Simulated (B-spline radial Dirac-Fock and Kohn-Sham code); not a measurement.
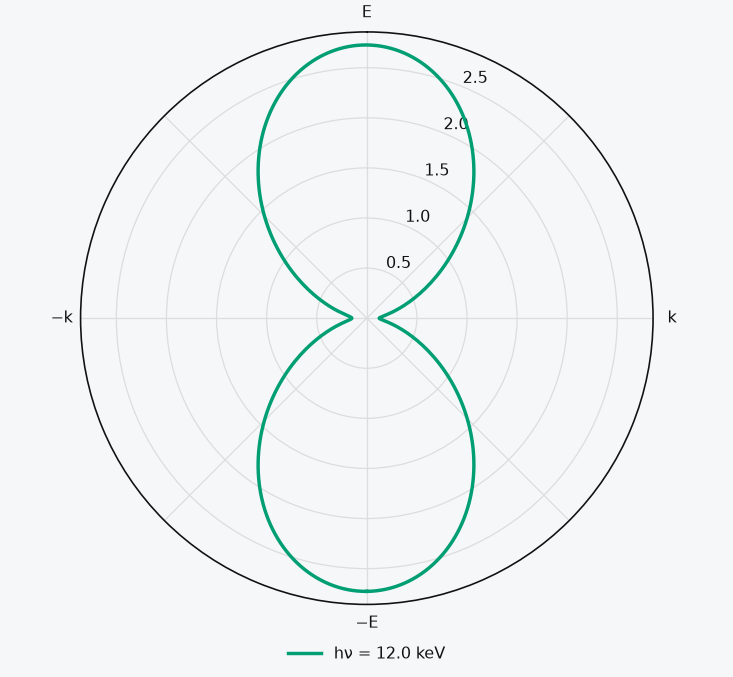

Angular distribution of photoelectrons from O1 (5s) in the plane of the polarisation E (up) and the photon direction k (right), relative to an isotropic one. System: neutral Md. Level of theory: a Dirac–Hartree–Slater potential; 1 + βP₂(cos θ) + (δ + γ cos²θ) sin θ cos φ with E1 and E1–E2 terms; calculated with a B-spline radial atomic code. Open shells are averaged over j.

Is the pattern at 12.0 keV symmetric between forward and backward?

Answer. Nearly; the non-dipole terms change it by under 5 % at 45° from E.

What are β, γ and δ at 12.0 keV?

Answer. β = 1.727, γ = −0.016, δ = −0.013.
